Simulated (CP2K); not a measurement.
# 1,3-cyclohexadiene: bond lengths and angles

1,3-cyclohexadiene (C₆H₈), its geometry optimised with PBE in CP2K. Hydrogen atoms carry no label.

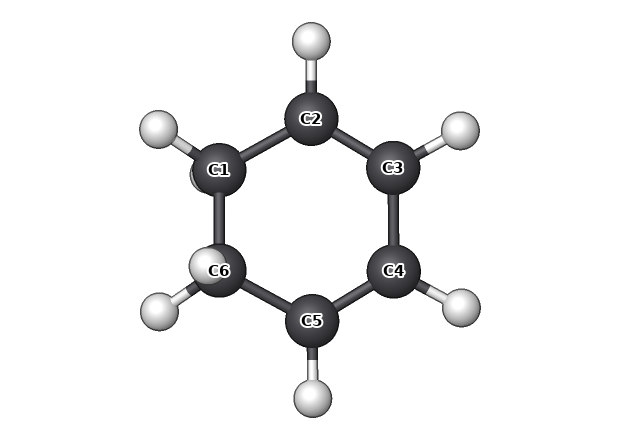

The atoms other than hydrogen don't lie in one plane. Among the bonds without hydrogen the shortest is a C–C bond with 1.349 Å, the longest a C–C bond with 1.537 Å. As a rule a carbon–carbon single bond measures about 1.54 Å, a double bond 1.34 Å and a triple bond 1.20 Å, so the lengths tell the bonds apart.

| bond | length (Å) |
| --- | --- |
| C1–C2 | 1.509 |
| C1–C6 | 1.537 |
| C2–C3 | 1.349 |
| C3–C4 | 1.463 |
| C4–C5 | 1.349 |
| C5–C6 | 1.509 |

| angle | degrees |
| --- | --- |
| C2–C1–C6 | 111.7 |
| C1–C2–C3 | 120.2 |
| C2–C3–C4 | 120.6 |
| C3–C4–C5 | 120.6 |
| C4–C5–C6 | 120.2 |
| C1–C6–C5 | 111.8 |

Run time: 4.6 min on 2 threads of Arm Neoverse V1, shared host (CP2K, relaxation, PBE, C6H8, 14 atoms, basis TZV2P-MOLOPT).
